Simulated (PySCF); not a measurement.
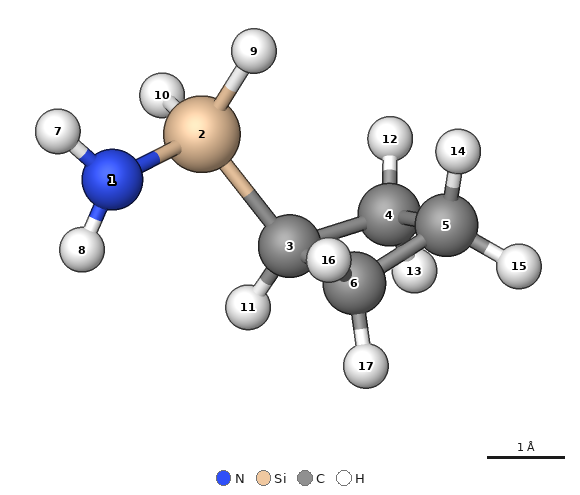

Starting structure of C4H11NSi. The picture is a ball-and-stick view, seen from a free direction.

The start comes from GFN2-xTB.

The calculation used PBE0-D3(BJ)/def2-SVP geometry optimisation, gas phase (PySCF 2.14.0, density-fitted response routines).

```xyz
17

N     2.4843    0.8215    0.4795
Si    1.3809   -0.4907    0.6548
C     0.0357   -0.2166   -0.6506
C    -1.2123   -1.0899   -0.4357
C    -1.9368    0.1307    0.1429
C    -0.8367    1.0327   -0.4280
H     3.2843    0.8623    1.0888
H     2.7476    1.1188   -0.4464
H     0.8752   -0.3728    2.0238
H     1.9332   -1.8443    0.4538
H     0.4518   -0.2884   -1.6577
H    -1.0994   -1.9418    0.2331
H    -1.6561   -1.4355   -1.3694
H    -1.9441    0.1271    1.2313
H    -2.9484    0.3099   -0.2190
H    -0.4392    1.7932    0.2414
H    -1.1342    1.5081   -1.3625
```

> Where does the relaxation end?

The energy falls by 2.22 kcal/mol in 8 geometry steps. The largest force component goes from 0.91 to 0.011 eV/Å. H7 moves most after the best rigid fit: 0.30 Å. By element the largest moves are H 0.30 Å, Si 0.08 Å, C 0.06 Å, N 0.04 Å. Some distances before and after: Si2–H9 1.464 → 1.498 Å, Si2–H10 1.476 → 1.506 Å, Si2–C3 1.894 → 1.880 Å, C3–C4 1.538 → 1.552 Å. Among the angles between lasting bonds that change: N1–Si2–C3 105.9° → 109.7°, Si2–C3–H11 110.8° → 108.5°, H9–Si2–H10 109.3° → 107.1°. The run took of the order of 120 core-seconds on a shared host.

History of the run:

| step | E − E(0), kcal/mol | largest force component, eV/Å |
| --- | --- | --- |
| 0 | 0.00 | 0.9136 |
| 1 | -1.85 | 0.1494 |
| 2 | -1.94 | 0.0598 |
| 3 | -2.00 | 0.0615 |
| 4 | -2.05 | 0.0853 |
| 5 | -2.14 | 0.1091 |
| 6 | -2.19 | 0.0693 |
| 7 | -2.21 | 0.0186 |
| 8 | -2.22 | 0.0113 |

The structure at the end:

```xyz
17

N     2.5100    0.8453    0.4858
Si    1.3782   -0.4680    0.5817
C     0.0198   -0.2264   -0.6951
C    -1.2374   -1.0967   -0.4312
C    -1.9159    0.1366    0.1962
C    -0.8535    1.0328   -0.4690
H     3.1181    1.0280    1.2764
H     3.0090    1.0085   -0.3823
H     0.8173   -0.4332    1.9700
H     1.9547   -1.8431    0.3725
H     0.4631   -0.3283   -1.7010
H    -1.1263   -1.9927    0.2024
H    -1.7251   -1.4074   -1.3683
H    -1.8246    0.1392    1.2930
H    -2.9700    0.3206   -0.0603
H    -0.4213    1.8503    0.1296
H    -1.2100    1.4585   -1.4202
```

The end point in the same view:

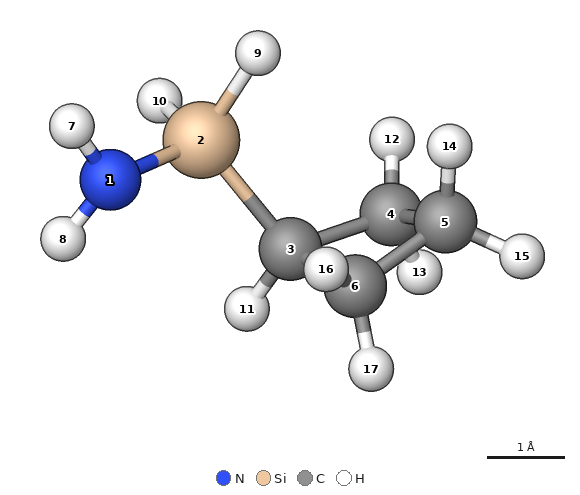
